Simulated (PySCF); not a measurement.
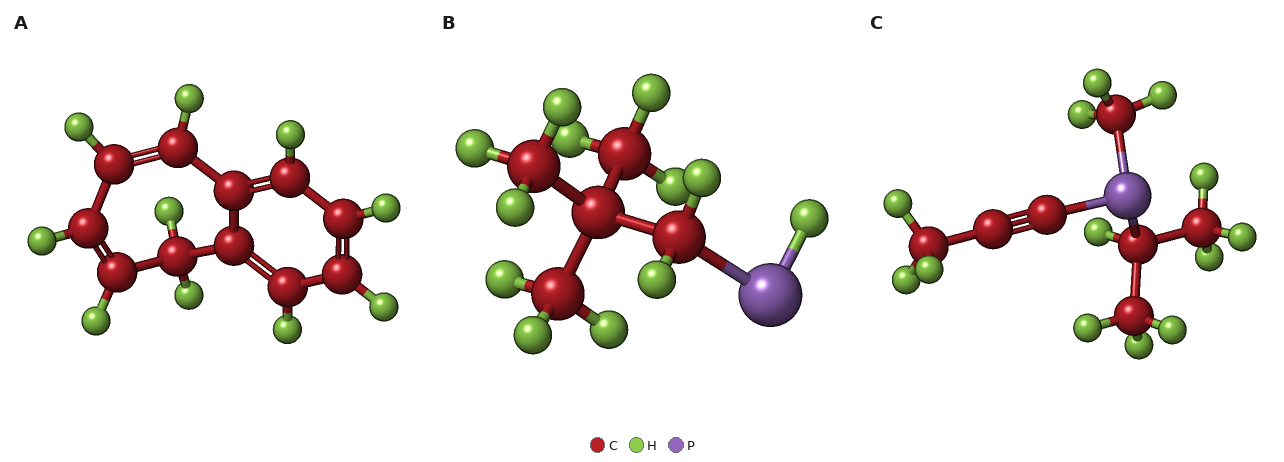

(Drawn from a calculation with PySCF.)

```xyz
21
charge 0, multiplicity 1
C     3.6782   -1.7460    0.0301
C     2.4868   -0.9439   -0.1815
C     1.4862   -0.2693   -0.3524
P     0.0424    0.6772   -0.7467
C     0.4520    2.2467    0.1484
C    -1.1874   -0.0994    0.4393
C    -2.4778    0.7126    0.4353
C    -1.4344   -1.5506    0.0478
H     3.9810   -2.2688   -0.8913
H     3.5114   -2.5054    0.8103
H     4.5229   -1.1173    0.3534
H    -0.3728    2.9637    0.0229
H     0.6391    2.0825    1.2205
H     1.3513    2.6837   -0.3090
H    -0.7379   -0.0682    1.4475
H    -3.2228    0.2532    1.1048
H    -2.3234    1.7471    0.7775
H    -2.9172    0.7524   -0.5751
H    -2.1418   -2.0238    0.7479
H    -1.8674   -1.6190   -0.9635
H    -0.5027   -2.1357    0.0580
```

Which picture belongs to the input above?

C. The file holds C7H13P, `CC#CP(C)C(C)C`.

Timing: 3 timed runs behind this (inputs of 18 to 21 atoms) took 27 s to 3.2 min of wall time each, on one thread of various AMD EPYC and Intel Xeon processors. The hosts were shared with other jobs.
